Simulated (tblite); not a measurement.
# GFN1-xTB run of CH3BClFO (methoxychlorofluoroborane)

Wanted: a structure relaxation of CH3BClFO (methoxychlorofluoroborane). The job is set up through a Python script.

Program for the calculation: tblite 0.8.0.

36 further runs of the same task are left out: 36 set aside as unsound or not needed.

## (1) The structure to begin with

CH3BClFO has 8 atoms, charge 0, and is taken as a singlet. As SMILES, `COB(F)Cl`. The coordinates come from a PBE0-D4/def2-TZVP relaxation. This is one conformer, not always the lowest. The run starts from this shape.

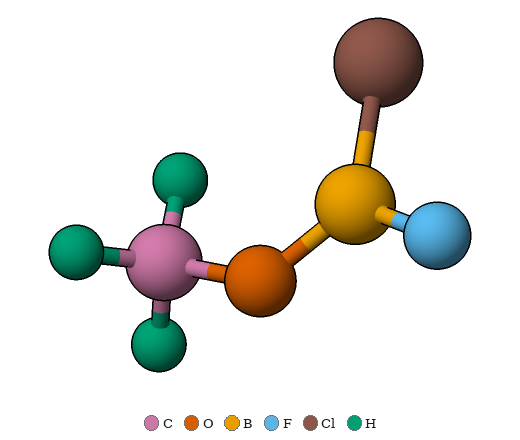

Viewed from a chosen angle; carbon pink, oxygen orange, boron amber, fluorine blue, chlorine brown, hydrogen teal.

## (2) A structure relaxation at GFN1-xTB

The input, start.xyz:

```xyz
8
start geometry
C      0.662000    -0.415400     0.804600
O     -0.122300    -0.654500    -0.347500
B     -0.782400     0.264900    -1.051400
F     -1.466600    -0.129900    -2.108800
Cl    -0.801800     1.985600    -0.658500
H      1.700600    -0.658800     0.576000
H      0.308900    -1.072800     1.599700
H      0.593700     0.623700     1.130000
```

The input, run.py:

```python
"""GFN1-xTB geometry optimisation"""
import json
import numpy as np
from tblite.interface import Calculator
from tblite.interface import symbols_to_numbers
from scipy.optimize import minimize

symbols = list(map(str, np.loadtxt("start.xyz", skiprows=2, usecols=0, dtype=str, ndmin=1)))
numbers = np.array(symbols_to_numbers(symbols))
positions = np.loadtxt("start.xyz", skiprows=2, usecols=(1, 2, 3), ndmin=2) / 0.529177210903

calculator = Calculator("GFN1-xTB", numbers, positions, charge=0, uhf=0)
calculator.set("verbosity", 0)
calculator.set("accuracy", 0.01)
last, frames, energies, grads = [None], [], [], []

def fun(x):
    calculator.update(x.reshape(-1, 3))
    last[0] = calculator.singlepoint(last[0])
    return float(last[0].get('energy')), last[0].get('gradient').ravel()

def show(x):
    e, g = fun(x)
    frames.append(x.reshape(-1, 3).tolist())
    energies.append(e)
    grads.append(g.reshape(-1, 3).tolist())
    print(f"{len(energies) - 1:4d} {e:16.9f} {np.abs(g).max():12.3e} {np.linalg.norm(g):12.3e}")

print("step      energy/Eh       max grad     grad norm")
show(positions.ravel())
opt = minimize(fun, positions.ravel(), jac=True, method="BFGS", callback=show, options={"gtol": 3e-05, "maxiter": 500})
print("converged:", opt.success, "-", opt.message)
fun(opt.x)
result = last[0]
final = opt.x.reshape(-1, 3)
print("final geometry (angstrom)")
for s, p in zip(symbols, final * 0.529177210903):
    print(f"{s:<2} {p[0]:12.6f} {p[1]:12.6f} {p[2]:12.6f}")
print(f"Energy: {result.get('energy'):.8f} Eh")
eps = np.atleast_2d(result.get("orbital-energies")) * 27.211386
occ = np.atleast_2d(result.get("orbital-occupations"))
filled = occ.sum(axis=0) if eps.shape[0] == 1 else occ[0]
homo = np.nonzero(filled > 0.5)[0].max()
print("  MO   occupation   energy/eV")
for i in range(max(0, homo - 4), min(eps.shape[1], homo + 5)):
    print(f"{i + 1:4d} {filled[i]:10.4f} {eps[0, i]:12.4f}")
mu = result.get("dipole") * 2.541746
print(f"dipole: {np.linalg.norm(mu):.4f} D, components " + " ".join(f"{c:.4f}" for c in mu))
q = result.get("charges")
print("Charges:", " ".join(f"{s}{i + 1}={c:+.4f}" for i, (s, c) in enumerate(zip(symbols, q))))
out = {k: np.asarray(result.get(k)).tolist() for k in ("energy", "gradient", "charges", "dipole", "orbital-energies", "orbital-occupations")}
out.update(symbols=symbols, positions=(positions * 0.529177210903).tolist(), final=final.tolist(), frames=frames, step_energies=energies, grads=grads, success=bool(opt.success))
json.dump(out, open("results.json", "w"))
```

On the command line:

```sh
$ python run.py
```

Output:

```text
step      energy/Eh       max grad     grad norm
   0    -19.359393406    7.508e-03    1.455e-02
   1    -19.359532951    3.800e-03    5.522e-03
   2    -19.359563955    1.173e-03    2.702e-03
   3    -19.359572605    8.189e-04    2.257e-03
   4    -19.359581833    1.077e-03    1.852e-03
   5    -19.359586642    8.859e-04    1.617e-03
   6    -19.359590973    4.837e-04    1.380e-03
   7    -19.359593782    4.593e-04    1.188e-03
   8    -19.359596079    4.622e-04    1.122e-03
   9    -19.359598397    5.033e-04    1.194e-03
  10    -19.359601111    4.638e-04    1.236e-03
  11    -19.359603457    4.191e-04    1.063e-03
  12    -19.359605053    4.113e-04    8.715e-04
  13    -19.359606353    3.872e-04    8.897e-04
  14    -19.359608004    5.411e-04    1.045e-03
  15    -19.359609965    4.972e-04    1.073e-03
  16    -19.359611517    3.338e-04    8.043e-04
  17    -19.359612329    1.995e-04    5.505e-04
  18    -19.359612797    2.051e-04    4.946e-04
  19    -19.359613209    1.977e-04    4.589e-04
  20    -19.359613487    1.213e-04    3.047e-04
  21    -19.359613583    5.779e-05    1.441e-04
  22    -19.359613609    4.563e-05    1.114e-04
  23    -19.359613631    5.154e-05    1.295e-04
  24    -19.359613670    5.849e-05    1.688e-04
  25    -19.359613733    8.631e-05    2.175e-04
  26    -19.359613835    1.426e-04    2.691e-04
  27    -19.359613984    1.955e-04    3.152e-04
  28    -19.359614132    1.917e-04    3.209e-04
  29    -19.359614343    1.763e-04    3.339e-04
  30    -19.359614581    1.818e-04    3.962e-04
  31    -19.359614938    2.071e-04    5.234e-04
  32    -19.359615524    3.357e-04    6.934e-04
  33    -19.359616519    5.004e-04    8.764e-04
  34    -19.359618173    6.159e-04    1.034e-03
  35    -19.359620407    6.045e-04    1.080e-03
  36    -19.359621573    4.168e-04    8.050e-04
  37    -19.359622324    1.326e-04    2.887e-04
  38    -19.359622425    8.100e-05    1.710e-04
  39    -19.359622473    8.562e-05    1.754e-04
  40    -19.359622549    1.005e-04    2.198e-04
  41    -19.359622677    1.252e-04    2.719e-04
  42    -19.359622881    1.435e-04    3.105e-04
  43    -19.359623150    1.341e-04    3.190e-04
  44    -19.359623314    1.431e-04    2.931e-04
  45    -19.359623502    1.251e-04    2.903e-04
  46    -19.359623667    1.227e-04    2.965e-04
  47    -19.359623853    1.195e-04    2.544e-04
  48    -19.359623978    6.997e-05    1.624e-04
  49    -19.359624033    6.609e-05    1.065e-04
  50    -19.359624055    4.935e-05    9.001e-05
  51    -19.359624067    3.224e-05    6.523e-05
  52    -19.359624074    1.435e-05    3.492e-05
converged: True - Optimization terminated successfully.
final geometry (angstrom)
C      0.673991    -0.421662     0.802777
O     -0.098909    -0.637571    -0.362854
B     -0.784643     0.280873    -1.046525
F     -1.450531    -0.135003    -2.123157
Cl    -0.875775     1.984146    -0.638056
H      1.706357    -0.719911     0.599514
H      0.271900    -1.040105     1.610199
H      0.649710     0.632033     1.102204
Energy: -19.35962407 Eh
  MO   occupation   energy/eV
  11     2.0000     -14.4505
  12     2.0000     -13.8739
  13     2.0000     -13.5771
  14     2.0000     -13.1036
  15     2.0000     -12.9739
  16     0.0000      -5.7919
  17     0.0000      -4.3361
  18     0.0000      -3.8239
  19     0.0000      -2.5623
dipole: 2.9750 D, components 1.7504 -0.3184 2.3844
Charges: C1=+0.1736 O2=-0.4366 B3=+0.6526 F4=-0.2922 Cl5=-0.2059 H6=+0.0408 H7=+0.0408 H8=+0.0269
```

It took 1.7 s on 1 thread of Intel Xeon at 2.50GHz (Skylake/Cascade Lake), shared host.

Step by step:

```csv
step,energy from the first frame kept (eV),largest force (eV/Å)
0,0.0000,0.5458
3,-0.0049,0.0532
6,-0.0054,0.0386
9,-0.0056,0.0367
12,-0.0058,0.0225
15,-0.0059,0.0345
18,-0.0060,0.0127
21,-0.0060,0.0034
24,-0.0060,0.0040
27,-0.0060,0.0104
30,-0.0060,0.0104
33,-0.0061,0.0265
36,-0.0062,0.0214
39,-0.0062,0.0047
42,-0.0062,0.0086
45,-0.0063,0.0088
48,-0.0063,0.0043
51,-0.0063,0.0019
52,-0.0063,0.0009
```

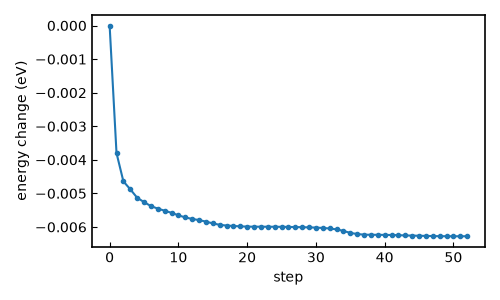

Energy along the run.

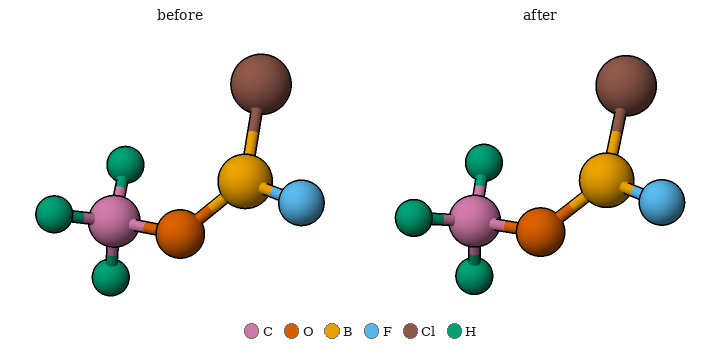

Before and after, at one scale.

After the run. Bond lengths: C1–O2 1.415 Å, O2–B3 1.335 Å, B3–F4 1.332 Å, B3–Cl5 1.754 Å, C1–H6 1.094 Å, C1–H7 1.094 Å, C1–H8 1.096 Å. Angles: C1–O2–B3 126.7°, O2–B3–F4 117.1°, O2–B3–Cl5 125.1°, F4–B3–Cl5 117.7°, O2–C1–H6 108.7°, O2–C1–H7 108.7°, O2–C1–H8 111.1°, H6–C1–H7 109.3°, H6–C1–H8 109.5°, H7–C1–H8 109.5°.

## (3) What came out

At GFN1-xTB:

| quantity | value |
| --- | --- |
| total energy at the end | -19.35962 Eh |
| dipole moment | 2.98 D |
| HOMO energy | -12.97 eV |
| LUMO energy | -5.79 eV |
| HOMO–LUMO gap | 7.18 eV |

What this shows: At the final geometry: Bond lengths: C1–O2 1.415 Å, O2–B3 1.335 Å, B3–F4 1.332 Å, B3–Cl5 1.754 Å, C1–H6 1.094 Å, C1–H7 1.094 Å, C1–H8 1.096 Å. Angles: C1–O2–B3 126.7°, O2–B3–F4 117.1°, O2–B3–Cl5 125.1°, F4–B3–Cl5 117.7°, O2–C1–H6 108.7°, O2–C1–H7 108.7°, O2–C1–H8 111.1°, H6–C1–H7 109.3°, H6–C1–H8 109.5°, H7–C1–H8 109.5°. The optimisation took 52 steps and changed the energy by -0.006 eV.
